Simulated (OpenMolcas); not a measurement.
# Excited-state calculation, with input and output: BH (part 1 of 4)

The run: excited-state calculation of BH (borane(1)), SMILES [BH]. Method and program: CASSCF/ANO-XS-VDZP, DKH2 (OpenMolcas 26.06).

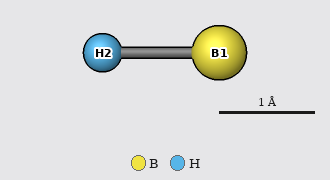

**Figure 1.** The structure (ball-and-stick view, seen at a tilt; atoms are numbered from 1 in the order of the input).

Summary

| quantity | value |
| --- | --- |
| outcome | converged |
| total energy | −25.166051 hartree |
| CASSCF energy | −25.166051 hartree |
| basis functions | 19 |
| hardware | 1 thread of Intel Xeon (Granite Rapids), 64 GiB of memory available, shared host |
| wall time | 3.6 s |
| peak memory | 0.37 GiB |

Input file
```
* BH CASSCF
>>> EXPORT MOLCAS_PRINT=2

&GATEWAY
  COORD=struct.xyz
  BASIS=ANO-XS-MB
  GROUP=NoSym

&SEWARD
  RELATIVISTIC=R02E00

&RASSCF
  FILEORB=$CurrDir/step1.ScfOrb
  SPIN=1
  NACTEL=4 0 0
  INACTIVE=1
  RAS2=5
  CIROOT=5 5 1
  ORBLISTING=Nothing
>>> COPY $Project.RunFile RUNFIL1
>>> COPY $Project.RasOrb INPORB

&GATEWAY
  COORD=struct.xyz
  BASIS=ANO-XS-VDZP
  GROUP=NoSym
  RICD

&SEWARD
  RELATIVISTIC=R02E00
>>> COPY $Project.RunFile RUNFIL2

&EXPBAS

&RASSCF
  FILEORB=$Project.ExpOrb
  SPIN=1
  NACTEL=4 0 0
  INACTIVE=1
  RAS2=5
  CIROOT=5 5 1
  ORBLISTING=NoCore
```

File struct.xyz
```
2

B      0.000000     0.000000     0.000000
H      0.000000     0.000000     1.232400
```

Command:
```bash
export MOLCAS_MEM=1860
pymolcas step2.input > step2.log
```

What the program printed
```
--- Start Module: gateway ---

                                              &GATEWAY

                       available to each process: 1.9 GB of memory, 1 thread

++    Symmetry information:
      ---------------------

                    Character Table for C1

                             E
                    a        1  x, y, xy, Rz, z, xz, Ry, yz, Rx, I
--

++    Basis set information:
      ----------------------

      Basis set label: B.ANO-XS...2S1P.

      Electronic valence basis set:
      ------------------
      Associated Effective Charge   5.000000 au
      Associated Actual Charge      5.000000 au
      Nuclear Model: Finite nucleus - Gaussian distribution
        Gaussian exponent, Xi/bohr**(-2):  7.11787E+08

      Shell  nPrim  nBasis  Cartesian Spherical Contaminant
         s       8       2        X
         p       4       1        X

      Basis set label: H.ANO-XS...1S.

      Electronic valence basis set:
      ------------------
      Associated Effective Charge   1.000000 au
      Associated Actual Charge      1.000000 au
      Nuclear Model: Finite nucleus - Gaussian distribution
        Gaussian exponent, Xi/bohr**(-2):  2.12482E+09

      Shell  nPrim  nBasis  Cartesian Spherical Contaminant
         s       4       1        X
--

++    Molecular structure info:
      -------------------------

                    ************************************************
                    **** Cartesian Coordinates / bohr, angstrom ****
                    ************************************************

     Center  Label                x              y              z                     x              y              z
        1      B1               0.000000       0.000000       0.000000              0.000000       0.000000       0.000000
        2      H2               0.000000       0.000000       2.328898              0.000000       0.000000       1.232400
--

            Nuclear Potential Energy              2.14693773 au

--- Stop Module: gateway /rc=_RC_ALL_IS_WELL_ ---

--- Start Module: seward ---

                                              &SEWARD

                       available to each process: 1.9 GB of memory, 1 thread

               SEWARD will generate:
                  Multipole Moment integrals up to order  2
                  Kinetic Energy integrals
                  Nuclear Attraction integrals (finite nuclei - Gaussian type)
                  One-Electron Hamiltonian integrals
                  Velocity integrals
                  Relativistic Douglas-Kroll-Hess integrals:
                    - Parametrization         : EXP
                    - DKH order of Hamiltonian: 2
                    - DKH order of Properties : 0
                         - multipole moment operators
                         - electric potential operators
                         - contact operators
                  Orbital angular momentum around (  0.0000   0.0000   0.1953 )
                  Velocity quadrupole around (  0.0000   0.0000   0.1953 )
                  Two-Electron Repulsion integrals

                   Integrals are discarded if absolute value <: 1.00E-14
                   Integral cutoff threshold is set to       <: 1.00E-16

            Nuclear Potential Energy              2.14693773 au

      Basis set specifications :
      Symmetry species         a
      Basis functions            6

--- Stop Module: seward /rc=_RC_ALL_IS_WELL_ ---

--- Start Module: rasscf ---

                                              &RASSCF

                       available to each process: 1.9 GB of memory, 1 thread

      Header of the ONEINT file:
      --------------------------

      OrdInt status: non-squared

      Cartesian coordinates in angstrom:
      -----------------------------------------------------
      No.  Label        X            Y            Z
      -----------------------------------------------------
       1   B1         0.00000000   0.00000000   0.00000000
       2   H2         0.00000000   0.00000000   1.23240000
      -----------------------------------------------------
      Nuclear repulsion energy =    2.14693773

++    Wave function specifications:
      -----------------------------

      Number of closed shell electrons           2
      Number of electrons in active shells       4
      Max number of holes in RAS1 space          0
      Max nr of electrons in RAS3 space          0
      Number of inactive orbitals                1
      Number of active orbitals                  5
      Number of secondary orbitals               0
      Spin quantum number                      0.0
      State symmetry                             1
--

++    Orbital specifications:
      -----------------------

      Symmetry species                           1
                                                 a
      Frozen orbitals                            0
      Inactive orbitals                          1
      Active orbitals                            5
      RAS1 orbitals                              0
      RAS2 orbitals                              5
      RAS3 orbitals                              0
      Secondary orbitals                         0
      Deleted orbitals                           0
      Number of basis functions                  6
--

++    CI expansion specifications:
      ----------------------------

      Number of CSFs                            50
      Number of spin combinations               55
      Number of determinants                   100
      Number of root(s) required                 5
      Root chosen for geometry opt.              5
      CI roots used                              1     2     3     4     5
      weights                                0.200 0.200 0.200 0.200 0.200
      highest root included in the CI            5
      max. size of the explicit Hamiltonian     50
--

++    Optimization specifications:
      ----------------------------

      RASSCF algorithm: Conventional
      Maximum number of macro iterations       200
      Maximum number of SX iterations          100
      Threshold for RASSCF energy            1.000E-08
      Threshold for max MO rotation          1.000E-01
      Threshold for max BLB element          1.000E-04
      Level shift parameter                  5.000E-01
      Make Quasi-Newton update
--

      The MO-coefficients are taken from the file:
      step1.ScfOrb
      Title: SCF orbitals

      Total molecular charge    0.00

      ************************************************************************************************************************
      *                                            Wave function control section                                             *
      ************************************************************************************************************************

                                         RASSCF iterations: Energy and convergence statistics
                                         ----------------------------------------------------

          iter iter root      energy       change     param      element    value   shift minimum  type update hh:mm:ss
 Nr of preliminary CI iterations:   1
        1   1    4    0   -25.00298983    0.00E+00  -6.56E-03    1   3 1  2.17E-02*  0.00   0.00    SX    NO    0:00:00
        2   1    4    0   -25.00307262   -8.28E-05* -5.12E-04    1   6 1 -1.32E-03*  0.00   0.00    SX    NO    0:00:00
        3   1    4    0   -25.00307303   -4.10E-07* -4.57E-05    1   6 1 -1.23E-04*  0.00   0.00    SX    NO    0:00:00
        4   1    3    0   -25.00307303   -2.60E-09  -4.22E-06    1   6 1 -1.07E-05   0.00   0.00    SX    NO    0:00:00
      Convergence after  4 iterations
        5   1    3    0   -25.00307303   -1.86E-11  -4.22E-06    1   6 1 -7.47E-07   0.00   0.00    SX    NO    0:00:00

      ************************************************************************************************************************
                                                      Wave function printout:
                       occupation of active orbitals, and spin coupling of open shells (u,d: Spin up or down)
      ************************************************************************************************************************

      Note: transformation to natural orbitals
      has been made, which may change the order of the CSFs.

      printout of CI-coefficients larger than  0.05 for root  1
      energy=     -25.134304
      conf/sym  11111     Coeff  Weight
             1  22000  -0.96003 0.92166
             8  20200   0.13528 0.01830
            10  20020   0.13528 0.01830
            13  20002   0.06022 0.00363
            14  ud200   0.10311 0.01063
            16  ud020   0.10311 0.01063
            19  ud002  -0.05376 0.00289
            20  02200   0.06813 0.00464
            22  02020   0.06813 0.00464

      printout of CI-coefficients larger than  0.05 for root  2
      energy=     -25.026811
      conf/sym  11111     Coeff  Weight
             2  2ud00  -0.74218 0.55083
             3  2u0d0   0.63302 0.40072
             5  u2d00   0.05957 0.00355
             6  u20d0  -0.05081 0.00258
            17  udu0d   0.09568 0.00916
            18  ud0ud  -0.08161 0.00666
            27  uud0d  -0.05551 0.00308
            29  u02d0   0.05713 0.00326
            30  u0d20   0.06698 0.00449
            37  0u2d0   0.05136 0.00264
            38  0ud20   0.06022 0.00363

      printout of CI-coefficients larger than  0.05 for root  3
      energy=     -25.026811
      conf/sym  11111     Coeff  Weight
             2  2ud00  -0.63302 0.40072
             3  2u0d0  -0.74218 0.55083
             5  u2d00   0.05081 0.00258
             6  u20d0   0.05957 0.00355
            17  udu0d   0.08161 0.00666
            18  ud0ud   0.09568 0.00916
            28  uu0dd  -0.05551 0.00308
            29  u02d0  -0.06698 0.00449
            30  u0d20   0.05713 0.00326
            37  0u2d0  -0.06022 0.00363
            38  0ud20   0.05136 0.00264

      printout of CI-coefficients larger than  0.05 for root  4
      energy=     -24.913720
      conf/sym  11111     Coeff  Weight
             9  20ud0  -0.98788 0.97591
            21  02ud0   0.11127 0.01238
            41  0uudd  -0.06269 0.00393
            49  00ud2   0.05497 0.00302

      printout of CI-coefficients larger than  0.05 for root  5
      energy=     -24.913720
      conf/sym  11111     Coeff  Weight
             8  20200  -0.69854 0.48795
            10  20020   0.69854 0.48795
            20  02200   0.07868 0.00619
            22  02020  -0.07868 0.00619
            39  0u20d  -0.05119 0.00262
            42  0u02d   0.05119 0.00262

      Natural orbitals and occupation numbers for root  1
      sym 1:   1.980470   1.863313   0.068363   0.068363   0.019492

      Natural orbitals and occupation numbers for root  2
      sym 1:   1.946029   0.992776   1.000000   0.028513   0.032682

      Natural orbitals and occupation numbers for root  3
      sym 1:   1.946029   0.992776   0.028513   1.000000   0.032682

      Natural orbitals and occupation numbers for root  4
      sym 1:   1.958226   0.040550   1.000000   1.000000   0.001224

      Natural orbitals and occupation numbers for root  5
      sym 1:   1.958226   0.040550   1.000000   1.000000   0.001224

      ************************************************************************************************************************
      *                                                    Final results                                                     *
      ************************************************************************************************************************

++    Final optimization conditions:
      ------------------------------

      Average CI energy                             -25.00307303
      RASSCF energy for state  5                    -24.91372008
      Super-CI energy                                -0.00000000
      RASSCF energy change                           -0.00000000
      Max change in MO coefficients               4.218E-06
      Max non-diagonal density matrix element    -4.217E-06
      Maximum BLB matrix element                 -7.472E-07
      (orbital pair   1,   6 in symmetry   1)
      Norm of electronic gradient            1.132E-02
--

      Final state energy(ies):
      ------------------------

::    RASSCF root number  1 Total energy:    -25.13430370
::    RASSCF root number  2 Total energy:    -25.02681064
::    RASSCF root number  3 Total energy:    -25.02681064
::    RASSCF root number  4 Total energy:    -24.91372008
::    RASSCF root number  5 Total energy:    -24.91372008
      Von Neumann Entropy (Root   1) =  0.50725

      Mulliken population analysis for root number:  1
      -----------------------------------------------

++    Molecular charges:
      ------------------

      Mulliken charges per centre
      ---------------------------

                B1      H2
      Total    4.9400  1.0600

      N-E      0.0600 -0.0600

      Total electronic charge=    6.000000

      Total            charge=   -0.000000
--

      Expectation values of various properties for root number:  1
      -----------------------------------------------------------

++    Molecular properties:
      ---------------------

      Charge (e):
                      =   -0.0000
      Dipole Moment (debye):
      Origin of the operator (angstrom)=    0.0000    0.0000    0.1034
                   X=  1.5940E-14               Y=  2.0142E-15               Z=  8.1635E-01           Total=  8.1635E-01
      Quadrupole Moment (debye*angstrom):
      Origin of the operator (angstrom)=    0.0000    0.0000    0.1034
                  XX= -7.0527E+00              XY= -8.3934E-15              XZ= -2.8094E-14              YY= -7.0527E+00
                  YZ= -5.6296E-15              ZZ= -1.1517E+01
      In traceless form (debye*angstrom)
                  XX=  2.2321E+00              XY= -1.2590E-14              XZ= -4.2141E-14              YY=  2.2321E+00
                  YZ= -8.4444E-15              ZZ= -4.4641E+00
--

      LoProp population analysis for root number:  1
      -----------------------------------------------

++    LoProp analysis:
      ----------------

++    Static properties:
      ------------------

      LoProp Charges per center

                   B1       H2
      Nuclear      5.0000   1.0000
      Electronic  -4.9513  -1.0487

      Total        0.0487  -0.0487
--

      Natural Bond Order analysis for root number:  1

++    Natural Bond Order analysis
      ---------------------------
      Based on LoProp computed density
      -------------------------------------------------------------------------------------
      Atom A       Atom B       Bond Order
      -------------------------------------------------------------------------------------
      NBO located      0.997 non-bonded electrons on atom B1
      The remaining    2.292 electrons are to be considered as diffuse
--

--

      Von Neumann Entropy (Root   2) =  1.22440

      Mulliken population analysis for root number:  2
      -----------------------------------------------

++    Molecular charges:
      ------------------

      Mulliken charges per centre
      ---------------------------

                B1      H2
      Total    5.0805  0.9195

      N-E     -0.0805  0.0805

      Total electronic charge=    6.000000

      Total            charge=   -0.000000
--

      Expectation values of various properties for root number:  2
      -----------------------------------------------------------

++    Molecular properties:
      ---------------------

      Charge (e):
                      =   -0.0000
      Dipole Moment (debye):
      Origin of the operator (angstrom)=    0.0000    0.0000    0.1034
                   X=  2.2561E-14               Y=  4.0403E-15               Z=  6.6201E-01           Total=  6.6201E-01
      Quadrupole Moment (debye*angstrom):
      Origin of the operator (angstrom)=    0.0000    0.0000    0.1034
                  XX= -9.0327E+00              XY=  1.4655E+00              XZ= -1.3925E-14              YY= -7.9356E+00
                  YZ= -1.6808E-14              ZZ= -8.3273E+00
      In traceless form (debye*angstrom)
                  XX= -9.0124E-01              XY=  2.1982E+00              XZ= -2.0887E-14              YY=  7.4442E-01
                  YZ= -2.5212E-14              ZZ=  1.5681E-01
--

      LoProp population analysis for root number:  2
      -----------------------------------------------
```
